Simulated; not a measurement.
System: SnGe2O3.

Input file:

```
crystal:
  lattice:
    - [3.1971158671, -0.0393571497, -0.0070577852]
    - [-1.6326422296, 2.8000726042, 0.000727731]
    - [-0.0205996557, -0.0094405882, 9.2348649026]
  atoms:
    - { symbol: Sn, position: [-0.0248142994, -0.092651631, 0.0127715976] }
    - { symbol: Ge, position: [0.3467097583, 0.7808319638, 0.6682503676] }
    - { symbol: Ge, position: [0.6276852623, 0.3809105795, 0.3493301538] }
    - { symbol: O, position: [0.3882517568, 0.6468128406, 0.2706912763] }
    - { symbol: O, position: [0.6137789009, 0.405368829, 0.7391369592] }
    - { symbol: O, position: [0.018732079, 0.0498449714, 0.5070384162] }
kpoints:
  mp_grid: { grid: [6, 6, 2] }
hamiltonian:
  xc: pbesol
scf:
  occupations: { method: fermi_dirac, width: 0.05 }
relax:
  f_tol: 0.01
  cell: {}
  max_steps: 120
output:
  write_density: true
  write_potential: true
  elf: true
  volumetric_format: npy
```

Launched as:

```sh
dft run input.yaml --threads 2 --pin off --max-ram 2211MiB --backend cpu --events-out ev --progress --plain --runs-dir out
```

Below, planes, directions and counts refer to the standardised cell (a = 3.04 Å, b = 3.04 Å, c = 33.42 Å, α = 89.92°, β = 90.00°, γ = 119.99°).

The fields are those of the run's last geometry, not of the input's.

Space group Cm (the run itself found P1); a cell that goes back to a database of computed crystals (as listed there, or changed since), not necessarily the ambient phase; started from the CaSm2S3-164 prototype, which need not be the ambient phase; changed on purpose from its base cell (shaken).

Method: DFT, PBEsol, plane waves, PAW.

What will maps of the valence pseudo-density and electron localisation function show?

Answer. Sn–O (2.47 Å): ρ is about 0.29 e/Å³ halfway; the ELF is about 0.15 at the midpoint: no localised pair shows between them.
Sn–O (2.54 Å): ρ at the midpoint is about 0.26 e/Å³; the ELF is about 0.15 at the midpoint; no localised pair shows between them.

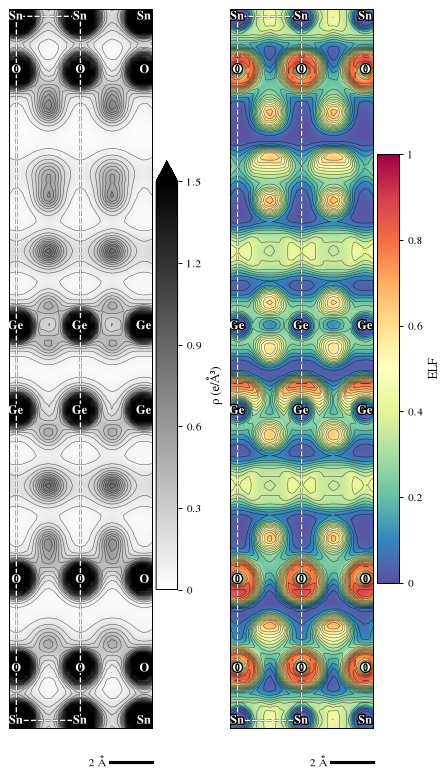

Computed valence pseudo-density and electron localisation function on the (010) plane of the standardised cell, in this order. Atoms just off the plane (Sn, 0.9 Å away, Ge, 0.9 Å away and O, 0.9 Å away) can leave unmarked features too.

Core electrons are frozen (PAW), and the valence fields are smoothed inside the atomic spheres.

The PBEsol relaxation behind this (6 atoms in its input) took 3.9 min of wall time on 2 threads of Arm Neoverse V2, with a peak memory of 0.45 GiB. The host was shared with other jobs. The program was a development build.
